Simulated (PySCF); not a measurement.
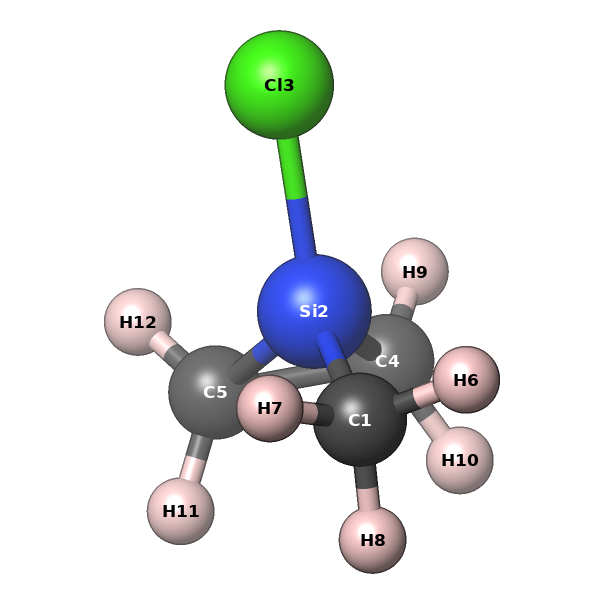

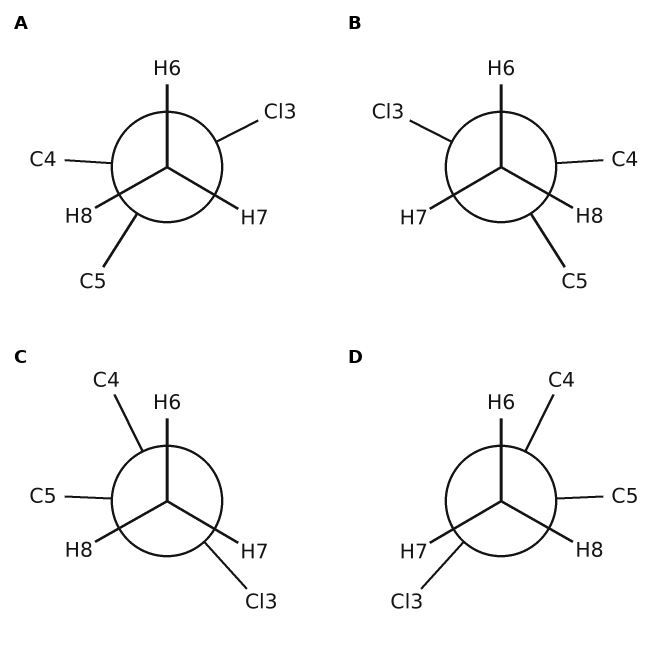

Distant atoms are faded towards the background colour. Bonds that would overlap in a projection are set slightly apart. The geometry was computed by an optimisation with PBE0-D3(BJ)/def2-SVP. No frequency run is at hand to confirm it as a minimum.

### Which Newman projection shows the view along C1–Si2, with C1 in front?

B. The torsion angle H6–C1–Si2–Cl3 is −63°, synclinal (gauche).

Run time: the PBE0-D3(BJ)/def2-SVP geometry optimisation behind this (12 atoms in its input) took 49 s of wall time on one thread of Arm Neoverse V1, with a peak memory of 0.47 GiB. The host was shared with other jobs.
